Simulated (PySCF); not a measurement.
## Single-point calculation of AlH₂OF₃

System: AlH₂OF₃, SMILES [OH2+][Al-]([F])([F])[F].
Method: MP2/cc-pVDZ, RHF (PySCF 2.14.0).

The geometry comes from this level: PBE0-D4/def2-TZVP.

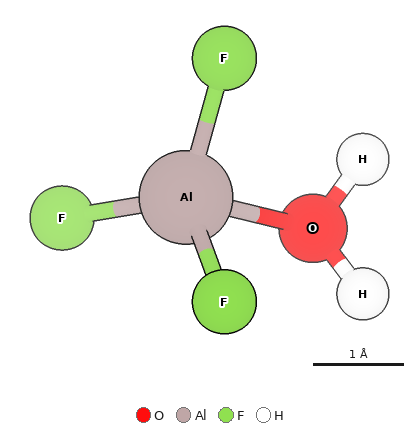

Fig. 1: The input geometry (ball-and-stick view, seen at a tilt). Sticks mark near contacts.

The input (input.py):
```python
from pyscf import gto, scf, mp

mol = gto.M(
    atom='mol.xyz',
    verbose=3,
    charge=0,
    basis='cc-pvdz',
    max_memory=1860,
)

mf = scf.RHF(mol)
mf.conv_tol = 1e-10
mf.kernel()
if not mf.converged:
    mf = mf.newton().run(mf.mo_coeff, mf.mo_occ)

pt = mp.MP2(mf, frozen=9).run()
energy = pt.e_tot
print('Final energy', energy)
```

File mol.xyz:
```
7

O     -0.871000     0.586100     0.358000
Al     0.496000    -0.551000    -0.409900
F      0.962500    -1.255200     1.013300
F     -0.290400    -1.501300    -1.496900
F      1.430100     0.675100    -1.012400
H     -0.962400     0.456200     1.310000
H     -0.703600     1.522000     0.192000
```

Run on 1 thread of Arm Neoverse V1, 24 GiB of memory available, shared host.

Launch command:
```bash
OMP_NUM_THREADS=1 python input.py
```

Log:
```
converged SCF energy = -616.539838691381
E(RMP2) = -617.364623299962  E_corr = -0.824784608581401
E(SCS-RMP2) = -617.335721565715  E_corr = -0.795882874334222
Final energy -617.3646232999621
```

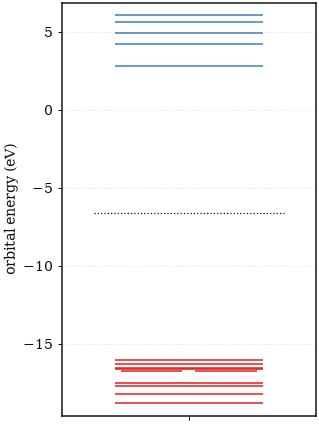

Fig. 2: Orbital energies near the frontier (SCF reference); the dotted line parts filled from empty levels, and levels within 0.02 eV of each other stand side by side. Highest filled −16.05 eV, lowest empty 2.81 eV, 18.86 eV apart.

Results in brief:

```tsv
quantity	value
outcome	converged
total energy	−617.364623 hartree
SCF energy	−616.539839 hartree
correlation energy	−0.824785 hartree
basis functions	84
HOMO of the SCF reference	−16.05 eV
LUMO of the SCF reference	2.81 eV
wall time	2.1 s
peak memory	0.2 GiB
```
